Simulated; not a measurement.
Single-point calculation of TlGaI₆

TlGaI₆ (8 atoms in the cell), computed with DFT, r2SCAN+rVV10, plane waves, PAW, no spin polarisation.

The structure was built on a prototype by a generator; it need not be a known phase. The geometry comes from this level: r2scan-rvv10. Figures and captions count atoms from 1; the log counts them from 0 in places.

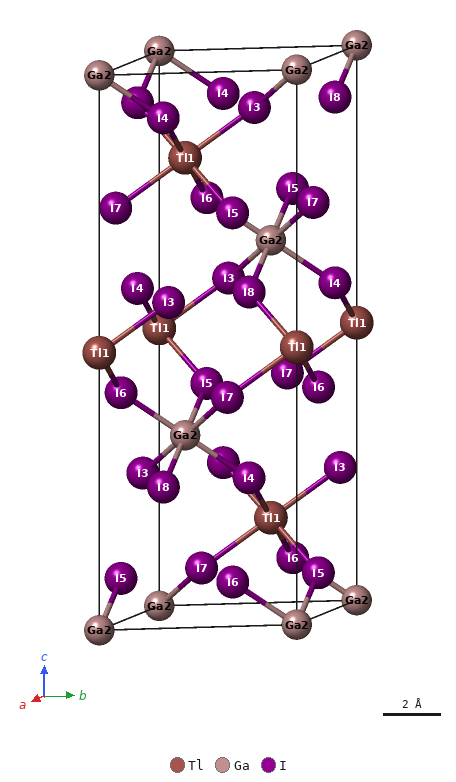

**Figure 1.** The structure as given in the input (ball-and-stick view of the cell 3 times as large as that of the calculation, set on its symmetry axes, seen slightly off an axis; atoms are numbered from 1 in the order of the input). Near neighbours in the crystal (not all of them lie inside the picture): Tl has 6 I at 3.04 Å; Ga has 6 I at 2.79 Å; I has 1 Ga at 2.79 Å and 1 Tl at 3.04 Å.

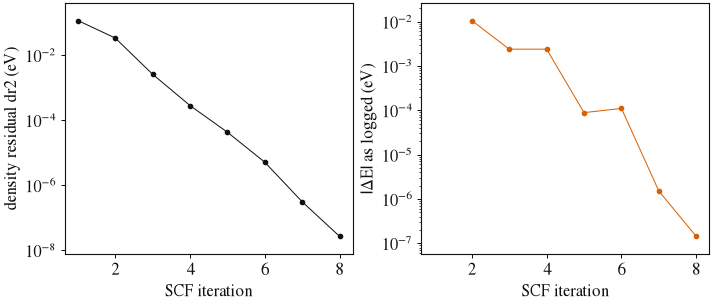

**Figure 2.** Convergence of the self-consistent field: density residual dr2 and size of the energy change against the SCF iteration. The residual falls at every step.

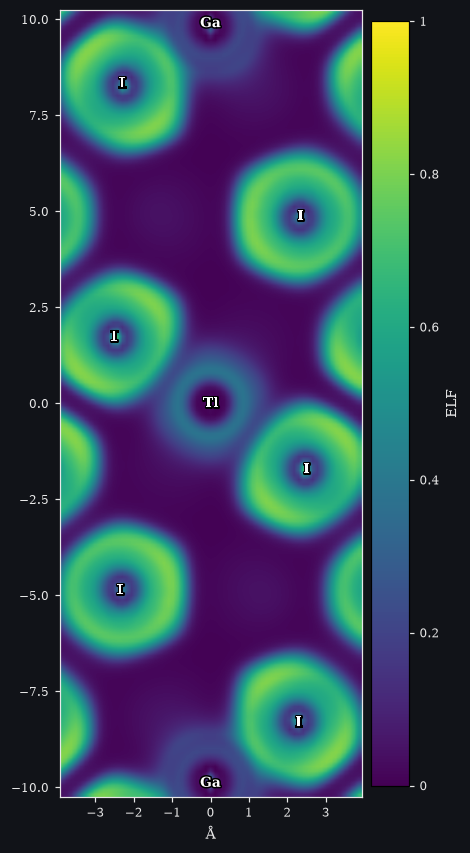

**Figure 3.** ELF on the (010) plane of the conventional cell. Atoms in the plane: Tl, Ga and I. Ga–I (2.79 Å): the ELF is about 0.70 at the midpoint. Tl–I (3.04 Å): the ELF peaks at about 0.70 in the valence shell of I, 1.2 Å from its nucleus, and drops to about 0.25 between the two atoms. In a PAW calculation such maps are meaningful between the atoms, not at the nuclei.

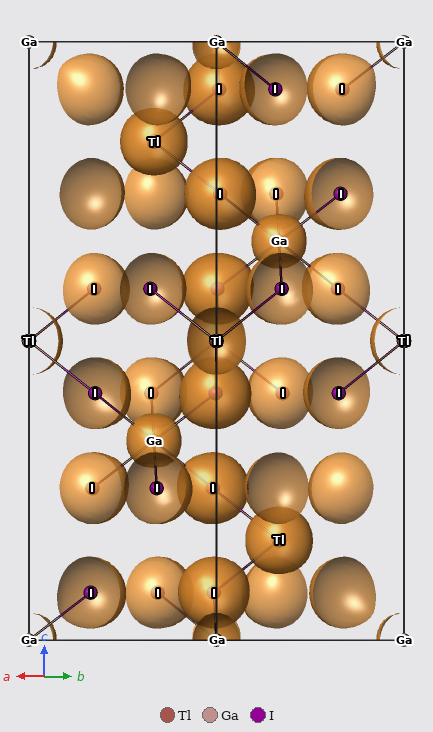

**Figure 4.** Isosurface of the valence electron density at 0.4 e/Å³ (orange), seen along [110]. Sticks mark near contacts. The outline is the cell set on symmetry axes. At this value the density breaks into separate islands; it holds about 80 % of the electrons treated as valence (semicore included). It is pinched off along the Ga–I (2.79 Å) and Tl–I (3.04 Å) contacts. On the grid the lowest density along these lines, outside the cores, is 0.31 e/Å³ (Ga–I, 2.79 Å) and 0.25 e/Å³ (Tl–I, 3.04 Å).

The input that produced these results follows, with the program's output.

Input
```yaml
crystal:
  lattice:
    - [3.5799059502, 2.0668596657, 6.5947855742]
    - [-3.5799059502, 2.0668596657, 6.5947855742]
    - [0.0, -4.1337193263, 6.5947855757]
  atoms:
    - { symbol: Tl, position: [0.5, 0.5, 0.5] }
    - { symbol: Ga, position: [0.0, 0.0, 0.0] }
    - { symbol: I, position: [0.5921042418, 0.935080281, 0.2346304803] }
    - { symbol: I, position: [0.935080281, 0.2346304803, 0.5921042418] }
    - { symbol: I, position: [0.7653695197, 0.4078957582, 0.064919719] }
    - { symbol: I, position: [0.064919719, 0.7653695197, 0.4078957582] }
    - { symbol: I, position: [0.4078957582, 0.064919719, 0.7653695197] }
    - { symbol: I, position: [0.2346304803, 0.5921042418, 0.935080281] }
kpoints:
  mp_grid: { grid: [6, 6, 6] }
  band_path:
    path:
      - [0.0, 0.0, 0.0]
      - [-0.5, -0.5, -0.5]
      - [-0.5, -0.2321497864, -0.7678502136]
      - [-0.2321497864, 0.2321497864, -0.5]
      - [0.0, 0.0, -0.5]
      - [0.0, 0.3660748932, -0.3660748932]
      - [-0.3660748932, 0.0, -0.6339251068]
      - [-0.5, 0.0, -0.5]
    npoints: 1
hamiltonian:
  xc: r2scan
  dispersion: rvv10
scf:
  occupations: { method: fermi_dirac, width: 0.03 }
  n_extra_bands: 6
output:
  forces: true
  stress: true
  eigenvalues: true
  write_density: true
  write_potential: true
  elf: true
  volumetric_format: npy
```

Run as:
```bash
dft run input.yaml --threads 4 --pin off --max-ram 4608MiB --backend cpu --events-out ev --progress --plain --runs-dir out
```

What the program printed
```
scf.n_extra_bands = 6 over 64 filled bands (N_el = 128.0): the run solves 70 bands
Engine: dft, x86_64-unknown-linux-gnu
Pseudopotentials: kind: paw
Pseudopotential: Tl, paw, valence charge 13, recommended cutoff 500 eV (meta_gga), Tl.paw
Pseudopotential: Ga, paw, valence charge 13, recommended cutoff 500 eV (meta_gga), Ga.paw
Pseudopotential: I, paw, valence charge 17, recommended cutoff 500 eV (meta_gga), I.paw
Functional definition: r2SCAN+rVV10
  parameter k0 = 0.174
  parameter k1 = 0.065
  parameter a1 = 4.9479
  exchange = r2scan_x(k0 = k0, k1 = k1, a1 = a1)
  correlation = r2scan_c + rvv10(11.95, 0.0093)
Crystal: 8 atoms, lattice volume = 292.775 Å³
Basis set: ecut = 500 eV, 7417 PW (Γ), exchange–correlation on 256×256×256 points (64 copies of the dense FFT grid, shifted against one another)
Bands: 70, of which v1, the nominal top of the filled ones, is band 64 counted from 1 (63 counted from 0)
Symmetry: 6 space group operations
Space group: R-3 (ITA 148), of the structure as read, at distance tolerance 6.6e-5 Å
k-points: 40 of 216
Non-local potential: Tl, projectors of the file, l = 0: 2, l = 1: 2, l = 2: 2, l = 3: 1
Non-local potential: Ga, projectors of the file, l = 0: 2, l = 1: 2, l = 2: 3, l = 3: 1
Non-local potential: I, projectors of the file, l = 0: 2, l = 1: 2, l = 2: 2, l = 3: 2
PAW form: soft (Blöchl's): semilocal exchange-correlation on the pseudo side does not see the compensation charge
rVV10 density: all electrons in the spheres
PAW frozen core: Tl, regenerated for the run's functional (the file was generated under x = pbe(κ = 0.804, μ = 0.2195149727645171), c = pbe(β = 0.06672455060314922))
PAW frozen core: Ga, regenerated for the run's functional (the file was generated under x = pbe(κ = 0.804, μ = 0.2195149727645171), c = pbe(β = 0.06672455060314922))
PAW frozen core: I, regenerated for the run's functional (the file was generated under x = pbe(κ = 0.804, μ = 0.2195149727645171), c = pbe(β = 0.06672455060314922))
PAW one-centre angular grid: Tl, 590 points (default); XC on 160 Gauss nodes
PAW one-centre angular grid: Ga, 590 points (default); XC on 160 Gauss nodes
PAW one-centre angular grid: I, 590 points (default); XC on 160 Gauss nodes
Initial density: superposition of atomic densities (neutral atoms: chi_scale 0, normalization atom), corrected by the library's trained network
Initial wavefunctions: pseudopotential atomic-orbital guess
Functional: x = r2scan, c = r2scan + rvv10(b = 11.95, C = 0.0093); τ floored in thin density (d = 2e-4 eV/Å³)
SCF iter   1: F=—  HF=-60402.415771 eV  |F-HF|=—  |Δ(HF+E_count)|=         —  Δρ=6.81e-3  dr2=1.16e-1  dr2_τ=1.77e-2  ethr=1.77e-3  ⟨swp⟩=7.6  Hψ=12267  notcnv=0  defer=3
preconditioner: auto → Resta (q_TF=auto, 2.377 Å⁻¹)  ε∞=3.6  [insulator: Δε(μ)=0.091 eV  Ē_g=11.025 eV  σ=0.030 eV  W_gap=0.58  n_scr=58 (ndim 8)  ℏωp=17.9 eV  f_vac=0.064  D(μ)=0.16/eV (n_scr^D=0)  ε∞_Penn≈3.6]
SCF iter   2: F=—  HF=-60402.426367 eV  |F-HF|=—  |Δ(HF+E_count)|=   1.06e-2  Δρ=3.33e-3  dr2=3.35e-2  dr2_τ=5.01e-4  ethr=9.08e-5  ⟨swp⟩=2.9  Hψ=5101  notcnv=0  defer=40
SCF iter   3: F=—  HF=-60402.423980 eV  |F-HF|=—  |Δ(HF+E_count)|=   2.39e-3  Δρ=1.16e-3  dr2=2.57e-3  dr2_τ=6.09e-5  ethr=2.61e-5  ⟨swp⟩=3.0  Hψ=4423  notcnv=0  defer=40
SCF iter   4: F=—  HF=-60402.421588 eV  |F-HF|=—  |Δ(HF+E_count)|=   2.39e-3  Δρ=3.16e-4  dr2=2.80e-4  dr2_τ=5.70e-6  ethr=2.01e-6  ⟨swp⟩=2.0  Hψ=4222  notcnv=0  defer=40
SCF iter   5: F=—  HF=-60402.421676 eV  |F-HF|=—  |Δ(HF+E_count)|=   8.84e-5  Δρ=1.23e-4  dr2=4.23e-5  dr2_τ=1.50e-6  ethr=2.19e-7  ⟨swp⟩=2.0  Hψ=5321  notcnv=0  defer=40
SCF iter   6: F=—  HF=-60402.421566 eV  |F-HF|=—  |Δ(HF+E_count)|=   1.10e-4  Δρ=4.33e-5  dr2=5.04e-6  dr2_τ=1.22e-7  ethr=3.30e-8  ⟨swp⟩=2.0  Hψ=5326  notcnv=0  defer=40
SCF iter   7: F=—  HF=-60402.421567 eV  |F-HF|=—  |Δ(HF+E_count)|=   1.50e-6  Δρ=8.86e-6  dr2=3.05e-7  dr2_τ=8.72e-9  ethr=3.94e-9  ⟨swp⟩=2.0  Hψ=4842  notcnv=0  defer=40
SCF iter   8: F=-60402.421568 eV  HF=-60402.421568 eV  |F-HF|=6.71e-9  |Δ(HF+E_count)|=   1.42e-7  Δρ=2.74e-6  dr2=2.64e-8  dr2_τ=2.65e-9  ethr=7.81e-11  ⟨swp⟩=17.1  Hψ=22161  notcnv=0
SCF 1 converged in 8 iterations: F = -60402.421568 eV  dr2 = 2.64e-8
  greatest PAW one-centre occupation: 0.999 electrons in one spin orbital (limit 2), on the I atom at site 7 (counted from 0), in its partial waves of l = 2
NSCF: frozen V_eff on 8 k-points
SCF converged after 8 iterations
Free energy (F): -60402.421568 eV
Harris-Foulkes:  -60402.421568 eV  (|F-HF|=6.71e-9)
Internal energy: -60402.420778 eV  (E = F + TS)
E sigma→0 (E₀):  -60402.421173 eV
Entropy (-TS):   -0.000790 eV (-0.099 meV/atom)
Fermi energy:    5.624125 eV
--- Per-component energies (eV) ---
  E_band       = -2487.277120
  E_kinetic    = 1581.366719
  E_local      = -15220.594834  (includes V_loc(G=0)·N_el)
  E_nonlocal   = 201.759485
  E_hartree    = 7604.096675
  E_xc         = -982.830966
  E_vxc        = -1041.524996  (∫ρ·V_xc dr)
  E_paw        = -41234.313961  (= ΣΔE_a)
  E_vpaw       = -3279.537497  (= ΣTr[D̂ρ^β])
  E_aug_tail   = -0.000297  (compensation charges beyond the density's cutoff)
  E_vtau       = 63.055601  (kinetic-family band-sum trace: ∫τ·v_τ [+ j·A + Jᵃ·Aᵃ] dr)
  E_ewald      = -12352.728610
  E_core_change = 0.825009  (= ΣΔE_core)
  E_smearing   = -0.000790  (= −TS)
  E_closure    = 0.000000  (closes the sum)
  Σ components = -60402.421568   (vs F -60402.421568, Δ=0.00e0)
--- Forces (eV/Å), atoms counted from 1 ---
  atom   1  Tl     0.00000000     0.00000000     0.00000000
  atom   2  Ga     0.00000000     0.00000000     0.00000000
  atom   3  I     -0.00053503    -0.00193330    -0.00197504
  atom   4  I     -0.00140677     0.00143000    -0.00197504
  atom   5  I     -0.00194180    -0.00050330     0.00197504
  atom   6  I      0.00140677    -0.00143000     0.00197504
  atom   7  I      0.00053503     0.00193330     0.00197504
  atom   8  I      0.00194180     0.00050330    -0.00197504
  max |Σ_I F_I| component: 3.25e-18 eV/Å
--- Stress (GPa, compression-positive) ---
       -0.007912      -0.000001       0.000000
        0.000001      -0.007912       0.000000
       -0.000000       0.000000       0.008512
  P = ⅓ Tr σ = -0.0024 GPa (-0.024 kbar)
--- Band table (eV; the first three rows and the last of 40) ---
  k-point 0: bands = ["-39.6418", "-39.6416", "-39.6416", "-39.6416", "-39.6416", "-39.6414", "-39.6230", "-39.6230", "-39.6230", "-39.6227", "-39.6227", "-39.6225", "-39.5496", "-39.5492", "-39.5491", "-39.5491", "-39.5488", "-39.5488", "-39.4538", "-39.4538", "-39.4538", "-39.4536", "-39.4536", "-39.4535", "-39.4453", "-39.4453", "-39.4452", "-39.4447", "-39.4445", "-39.4445", "-9.8856", "-9.8856", "-9.7874", "-9.7874", "-9.7826", "-7.6069", "-6.7257", "-6.7257", "-6.5417", "-6.4536", "-6.4536", "-5.8378", "-5.8378", "-5.8213", "-5.4271", "-5.4271", "-1.5900", "0.9674", "1.6111", "1.6111", "2.2804", "2.7337", "2.9319", "3.0137", "3.0137", "4.5003", "4.5003", "4.5890", "4.5890", "5.1749", "5.1749", "5.3919", "5.3919", "5.5643", "5.6291", "8.4664", "9.6893", "9.6893", "9.8084", "11.6637"]
  k-point 1: bands = ["-39.6418", "-39.6417", "-39.6416", "-39.6416", "-39.6416", "-39.6414", "-39.6231", "-39.6230", "-39.6229", "-39.6227", "-39.6227", "-39.6225", "-39.5495", "-39.5492", "-39.5491", "-39.5491", "-39.5488", "-39.5488", "-39.4539", "-39.4538", "-39.4537", "-39.4536", "-39.4536", "-39.4535", "-39.4453", "-39.4453", "-39.4452", "-39.4447", "-39.4445", "-39.4445", "-9.8855", "-9.8854", "-9.7874", "-9.7874", "-9.7826", "-7.5445", "-6.7844", "-6.7715", "-6.5370", "-6.4513", "-6.4121", "-5.8377", "-5.8375", "-5.8210", "-5.4652", "-5.4472", "-1.4690", "0.5402", "1.7167", "2.0700", "2.2733", "2.6868", "2.8901", "3.2875", "3.4740", "3.9057", "4.2786", "4.6648", "4.6928", "4.9084", "4.9665", "5.2456", "5.3927", "5.5237", "6.0312", "7.9519", "9.7719", "10.0776", "10.1428", "11.6021"]
  k-point 2: bands = ["-39.6418", "-39.6417", "-39.6416", "-39.6416", "-39.6416", "-39.6414", "-39.6231", "-39.6230", "-39.6228", "-39.6227", "-39.6227", "-39.6225", "-39.5495", "-39.5492", "-39.5491", "-39.5491", "-39.5489", "-39.5488", "-39.4539", "-39.4539", "-39.4537", "-39.4536", "-39.4536", "-39.4535", "-39.4453", "-39.4453", "-39.4451", "-39.4448", "-39.4445", "-39.4445", "-9.8855", "-9.8851", "-9.7874", "-9.7874", "-9.7826", "-7.3734", "-6.8940", "-6.8250", "-6.7003", "-6.3615", "-6.3293", "-5.8380", "-5.8374", "-5.8206", "-5.5366", "-5.4949", "-1.1250", "-0.0476", "1.9297", "2.2212", "2.7228", "2.8795", "3.0714", "3.3531", "3.6724", "3.9770", "4.1634", "4.2329", "4.5280", "4.7480", "4.8098", "5.0530", "5.3124", "5.4267", "6.1942", "7.2252", "10.1673", "10.5614", "10.6626", "11.2691"]
  k-point 39: bands = ["-39.6417", "-39.6417", "-39.6417", "-39.6416", "-39.6416", "-39.6415", "-39.6229", "-39.6229", "-39.6229", "-39.6228", "-39.6228", "-39.6226", "-39.5495", "-39.5493", "-39.5491", "-39.5491", "-39.5488", "-39.5488", "-39.4538", "-39.4537", "-39.4537", "-39.4537", "-39.4537", "-39.4535", "-39.4450", "-39.4450", "-39.4450", "-39.4450", "-39.4448", "-39.4448", "-9.8849", "-9.8849", "-9.7874", "-9.7874", "-9.7826", "-7.2901", "-6.9928", "-6.8409", "-6.8409", "-6.2511", "-6.2511", "-5.8380", "-5.8380", "-5.8194", "-5.5345", "-5.5345", "-0.5596", "-0.4450", "2.2928", "2.2928", "2.5956", "2.5956", "2.8704", "3.2595", "3.7988", "3.8637", "4.2134", "4.2134", "4.3009", "4.3009", "5.1921", "5.1921", "5.2667", "5.2667", "5.9947", "6.9289", "10.8994", "11.0916", "11.0916", "11.1860"]
```

File v_z.tsv
```
# z_ang	v_es[eV]	v_tot[eV]
# format = dft-planar-average/11
# xc	r2scan
# density_cutoff_ev	2500
# datasets	Tl=:simpson_from_first_knot:soft:shift=0	Ga=:simpson_from_first_knot:soft:shift=0	I=:simpson_from_first_knot:soft:shift=0
# lattice	3.579905950	2.066859666	6.594785574
# lattice	-3.579905950	2.066859666	6.594785574
# lattice	0.000000000	-4.133719326	6.594785576
# sites	8
# site	81	0.000000000	0.000000002	9.892178362
# site	31	0.000000000	0.000000000	0.000000000
# site	53	-1.227821964	2.186579541	11.618792167
# site	53	2.507544409	-0.029964755	11.618792168
# site	53	1.279722446	2.156614783	8.165564556
# site	53	-2.507544409	0.029964759	8.165564556
# site	53	1.227821964	-2.186579536	8.165564557
# site	53	-1.279722446	-2.156614778	11.618792168
0.000000	5.216950e0	-4.553810e0
0.121613	5.249739e0	-4.503885e0
0.243226	5.340153e0	-4.351354e0
0.364839	5.463701e0	-4.144060e0
0.486453	5.592609e0	-3.944322e0
0.608066	5.714252e0	-3.750626e0
0.729679	5.833754e0	-3.550479e0
0.851292	5.964475e0	-3.323141e0
0.972905	6.119901e0	-3.049517e0
1.094518	6.310437e0	-2.739381e0
1.216131	6.540391e0	-2.380729e0
1.337744	6.803211e0	-1.979843e0
1.459358	7.085417e0	-1.579347e0
1.580971	7.361306e0	-1.205186e0
1.702584	7.577850e0	-9.254531e-1
1.824197	7.676636e0	-8.210428e-1
1.945810	7.630339e0	-8.881202e-1
2.067423	7.459667e0	-1.072802e0
2.189036	7.222506e0	-1.307903e0
2.310650	6.981163e0	-1.550078e0
2.432263	6.776940e0	-1.801738e0
2.553876	6.620814e0	-2.046580e0
2.675489	6.492962e0	-2.281438e0
2.797102	6.366650e0	-2.549074e0
2.918715	6.224484e0	-2.858289e0
3.040328	6.049387e0	-3.202560e0
3.161941	5.813864e0	-3.608610e0
3.283555	5.498974e0	-4.074226e0
3.405168	5.123197e0	-4.557125e0
3.526781	4.743235e0	-5.010931e0
3.648394	4.424466e0	-5.392122e0
3.770007	4.215002e0	-5.659771e0
3.891620	4.142254e0	-5.759906e0
4.013233	4.215002e0	-5.659771e0
4.134847	4.424466e0	-5.392122e0
4.256460	4.743235e0	-5.010931e0
4.378073	5.123197e0	-4.557125e0
4.499686	5.498974e0	-4.074226e0
4.621299	5.813864e0	-3.608610e0
4.742912	6.049387e0	-3.202560e0
4.864525	6.224484e0	-2.858289e0
4.986138	6.366650e0	-2.549074e0
5.107752	6.492962e0	-2.281438e0
5.229365	6.620814e0	-2.046580e0
5.350978	6.776940e0	-1.801738e0
5.472591	6.981163e0	-1.550078e0
5.594204	7.222506e0	-1.307903e0
5.715817	7.459667e0	-1.072802e0
5.837430	7.630339e0	-8.881202e-1
5.959043	7.676636e0	-8.210428e-1
6.080657	7.577850e0	-9.254531e-1
6.202270	7.361306e0	-1.205186e0
6.323883	7.085417e0	-1.579347e0
6.445496	6.803211e0	-1.979843e0
6.567109	6.540391e0	-2.380729e0
6.688722	6.310437e0	-2.739381e0
6.810335	6.119901e0	-3.049517e0
6.931949	5.964475e0	-3.323141e0
7.053562	5.833754e0	-3.550479e0
7.175175	5.714252e0	-3.750626e0
7.296788	5.592609e0	-3.944322e0
7.418401	5.463701e0	-4.144060e0
7.540014	5.340153e0	-4.351354e0
7.661627	5.249739e0	-4.503885e0
```

Summary

```json
{"quantity": "outcome", "value": "converged"}
{"quantity": "space group (tolerance 0.01 Å)", "value": "R-3 (148)"}
{"quantity": "electrons treated", "value": "128"}
{"quantity": "free energy", "value": "−60402.4216 eV"}
{"quantity": "Fermi energy", "value": "5.624 eV"}
{"quantity": "band gap", "value": "0.06 eV"}
{"quantity": "pressure", "value": "0.00 GPa"}
{"quantity": "largest force (length of the vector)", "value": "0.003 eV/Å"}
{"quantity": "hardware", "value": "4 threads of Intel Xeon @ 2.50GHz (Skylake/Cascade Lake), 189 GiB of memory available, shared host"}
{"quantity": "wall time", "value": "1.7 min (CPU time 5.9 min)"}
{"quantity": "peak memory", "value": "2.3 GiB"}
```

Remarks

Spin–orbit coupling is left out, which matters for Tl.
